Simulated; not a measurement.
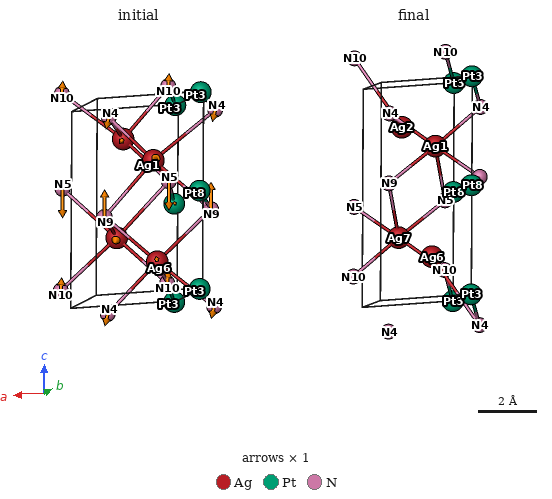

The structure of a crystal of Ag₂PtN₂ (built on the K2NiO2-139 type type) before (left) and after (right) a relaxation, at one scale. The orange arrows give the displacements (the part carried along by the change of the cell is left out), at their true length.

A ball-and-stick model of the cell of the calculation, reduced to other axes, seen from a free direction. Lengths and directions refer to the drawn axes.

Case: shaken.

All numbers below come from DFT, PBEsol, plane waves, PAW. (plane-wave cutoff 420 eV; k-point mesh 6 × 6 × 6; occupations fermi dirac; smearing width 0.05 eV; no spin polarisation; cell and atoms relaxed; force threshold 0.01 eV/Å; at most 120 steps)

### Describe what moved and what it gained.

The run was cut off at its time limit before the relaxation converged, so the last structure is only a point on the way. The energy falls by 1.301 eV per cell of the calculation in 20 accepted moves (23 points after the start). The largest force component goes from 3.2 to 0.26 eV/Å. The pressure goes from 5.45 to 0.08 GPa. The line search rejected the trial steps at points 6, 15, 21 of the run, counted from 0. The largest move relative to the cell is that of N5, 1.05 Å along [0 −1 −3]. By element the largest moves are N 1.05 Å, Ag 0.57 Å, Pt 0.11 Å. The drawn cell changes as follows: a 3.741 → 3.200 Å (−14.5 %), b 5.823 → 5.890 Å (+1.1 %), c 7.387 → 8.212 Å (+11.2 %), α 108.1° → 110.8°, β 90.3° → 90.1°, γ 108.4° → 106.1°; the volume changes by −4.1 %. Some distances before and after: Ag2–N5 2.598 → 3.443 Å, Ag1–N4 2.875 → 2.097 Å, Ag6–N9 2.800 → 3.460 Å, Ag7–N10 2.752 → 2.093 Å. Near contacts open, among them: Ag2–N5 (2.60 → 3.44 Å). Bond angles that change, for instance: Ag7–N9–Pt8 178.1° → 114.4°, Ag1–N5–Pt8 170.0° → 114.4°, Ag1–N9–Pt8 78.6° → 116.1°. The space group stays P1 (No. 1).

Cost: the PBEsol relaxation behind this (10 atoms in its input) was stopped at its time limit after 25 min of wall time on 2 threads of Arm Neoverse V2, with a peak memory of 1.3 GiB. The command was `dft run input.yaml --threads 2 --pin off --max-ram 2211MiB --backend cpu --events-out ev --progress --plain --runs-dir out`. The host was shared, so the time is rough. The program was a development build.
